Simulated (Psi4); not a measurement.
**GeH2 (SMILES [GeH2]): CAM-B3LYP/def2-TZVP**

What is the vertical singlet–triplet gap of GeH2 at CAM-B3LYP/def2-TZVP? 

The calculation is run with Psi4 1.11.

4 further runs of the same task are left out: 4 set aside as unsound or not needed. Runs told in other sessions of the task aren't counted.

## (1) Starting point

GeH2 has 3 atoms, charge 0, and is taken as a singlet. As SMILES, `[GeH2]`. The coordinates come from a PBE0-D4/def2-TZVP relaxation.

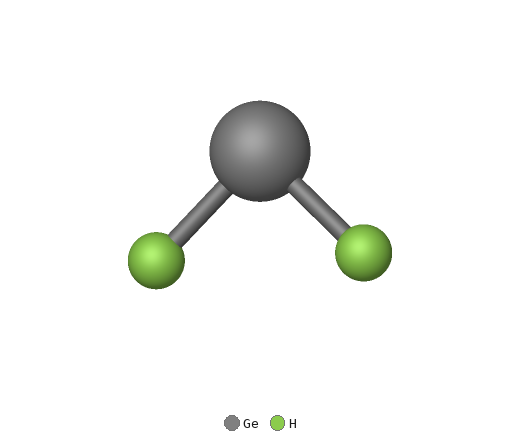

Viewed from a chosen angle; germanium grey, hydrogen green.

## (2) The energy at CAM-B3LYP/def2-TZVP

The input, input.inp:

```
memory 1.6 GB

molecule mol {
  0 1
  Ge    -0.570100     0.405100    -0.263700
  H      0.783000     0.743600     0.509000
  H     -0.212900    -1.148700    -0.245300
  symmetry c1
}

set puream true
set scf_type pk
set dft_radial_points 99
set dft_spherical_points 590
set d_convergence 1e-10
set e_convergence 1e-10

e_tot = energy('cam-b3lyp/def2-TZVP')
```

Launch:

```bash
$ psi4 input.inp input.out -n 1
```

input.out:

```text
[...]
  Running in c1 symmetry.
[...]
  Nuclear repulsion =   21.473702028079785
[...]
  Multiplicity = 1
[...]
  Nalpha       = 17
  Nbeta        = 17
[...]
    Number of basis functions: 60
[...]
   @RKS iter   1: -2076.79144991450585   -2.15195e+00   5.01491e-02 ADIIS/DIIS
[...]
   @RKS iter  12: -2078.26281518525502    1.36424e-12   6.53037e-11 DIIS
[...]
    Orbital Energies [Eh]
    ---------------------
    Doubly Occupied:
       1A   -398.814165     2A    -49.850970     3A    -44.376363
       4A    -44.372356     5A    -44.371400     6A     -6.293413
       7A     -4.474969     8A     -4.462577     9A     -4.459317
      10A     -1.295628    11A     -1.292226    12A     -1.289526
      13A     -1.281902    14A     -1.279208    15A     -0.592840
      16A     -0.374355    17A     -0.300963
[...]
  @RKS Final Energy: -2078.26281518525502
   => Energetics <=
    Nuclear Repulsion Energy =             21.4737020280797850
    One-Electron Energy =               -2938.1627464861931003
    Two-Electron Energy =                 900.6589430600669175
    DFT Exchange-Correlation Energy =     -62.2327137872088940
    Empirical Dispersion Energy =           0.0000000000000000
    VV10 Nonlocal Energy =                  0.0000000000000000
    Total Energy =                      -2078.2628151852550218
[...]
 Multipole Moments:
 ------------------------------------------------------------------------------------
     Multipole            Electronic (a.u.)      Nuclear  (a.u.)        Total (a.u.)
 ------------------------------------------------------------------------------------
 L = 1.  Multiply by 2.5417464519 to convert [e a0] to [Debye]
 Dipole X            :         -2.0243671            1.9501117           -0.0742553
 Dipole Y            :          1.3145923           -1.2664574            0.0481350
 Dipole Z            :         -0.0000000           -0.0000000           -0.0000000
 Magnitude           :                                                    0.0884920
[...]
```

It took 4.5 s on 1 thread of Intel Xeon 6975P-C (Granite Rapids), shared host; peak memory 0.55 GiB.

## (3) The triplet, same level

The input, input.in:

```
memory 1.6 GB

molecule {
  0 3
  Ge    -0.570100     0.405100    -0.263700
  H      0.783000     0.743600     0.509000
  H     -0.212900    -1.148700    -0.245300
  units angstrom
  symmetry c1
}

set {
  reference uks
  puream true
  scf_type pk
  dft_radial_points 99
  dft_spherical_points 590
  d_convergence 1e-10
  e_convergence 1e-10
  maxiter 100
}

e_tot, wfn = energy("cam-b3lyp/def2-TZVP", return_wfn=True)
```

Launch:

```bash
$ psi4 -n 1 input.in input.out
```

input.out:

```text
[...]
  Running in c1 symmetry.
[...]
  Nuclear repulsion =   21.473702028079785
[...]
  Multiplicity = 3
[...]
  Nalpha       = 18
  Nbeta        = 16
[...]
    Number of basis functions: 60
[...]
   @UKS iter   1: -2076.70621952681131   -2.06672e+00   5.03901e-02 ADIIS/DIIS
[...]
   @UKS iter  16: -2078.20603430784013    4.54747e-13   4.45243e-11 DIIS
[...]
   @S^2 Observed:                2.003079047E+00
[...]
    Orbital Energies [Eh]
    ---------------------
    Alpha Occupied:
       1A   -398.819035     2A    -49.855481     3A    -44.379026
       4A    -44.378852     5A    -44.377172     6A     -6.299634
       7A     -4.473998     8A     -4.473308     9A     -4.469660
      10A     -1.296477    11A     -1.296075    12A     -1.295787
      13A     -1.292442    14A     -1.292140    15A     -0.622816
      16A     -0.396748    17A     -0.353114    18A     -0.245880
    Alpha Virtual:
      19A      0.054103    20A      0.079823    21A      0.194752
      22A      0.212115    23A      0.215980    24A      0.224086
      25A      0.243498    26A      0.308294    27A      0.353520
[...]
  @UKS Final Energy: -2078.20603430784013
   => Energetics <=
    Nuclear Repulsion Energy =             21.4737020280797850
    One-Electron Energy =               -2937.9357802150343559
    Two-Electron Energy =                 900.4703532502638836
    DFT Exchange-Correlation Energy =     -62.2143093711496888
    Empirical Dispersion Energy =           0.0000000000000000
    VV10 Nonlocal Energy =                  0.0000000000000000
    Total Energy =                      -2078.2060343078401274
  UHF NO Occupations:
  HONO-2 :   16  A 1.9992089
  HONO-1 :   17  A 1.0000000
[...]
 Multipole Moments:
 ------------------------------------------------------------------------------------
     Multipole            Electronic (a.u.)      Nuclear  (a.u.)        Total (a.u.)
 ------------------------------------------------------------------------------------
 L = 1.  Multiply by 2.5417464519 to convert [e a0] to [Debye]
 Dipole X            :         -2.1418650            1.9501117           -0.1917533
 Dipole Y            :          1.3909407           -1.2664574            0.1244833
 Dipole Z            :          0.0000000           -0.0000000            0.0000000
 Magnitude           :                                                    0.2286163
[...]
```

It took 7.8 s on 1 thread of Intel Xeon 6975P-C (Granite Rapids), shared host; peak memory 0.55 GiB.

## (4) What came out

Level: CAM-B3LYP/def2-TZVP.

| quantity | value |
| --- | --- |
| singlet: total energy | -2078.26282 Eh |
| singlet: dipole moment | 0.22 D |
| singlet: HOMO energy | -8.19 eV |
| singlet: LUMO energy | -1.97 eV |
| singlet: HOMO–LUMO gap | 6.22 eV |
| triplet: total energy | -2078.20603 Eh |
| triplet: dipole moment | 0.58 D |
| triplet: HOMO energy (highest over α and β) | -6.69 eV |
| triplet: LUMO energy (lowest over α and β) | -3.60 eV |
| triplet: ⟨S²⟩ | 2.003 |
| vertical energy of the triplet above the singlet | 1.545 eV |

At this shape the triplet lies 1.55 eV (36 kcal/mol) above the singlet.
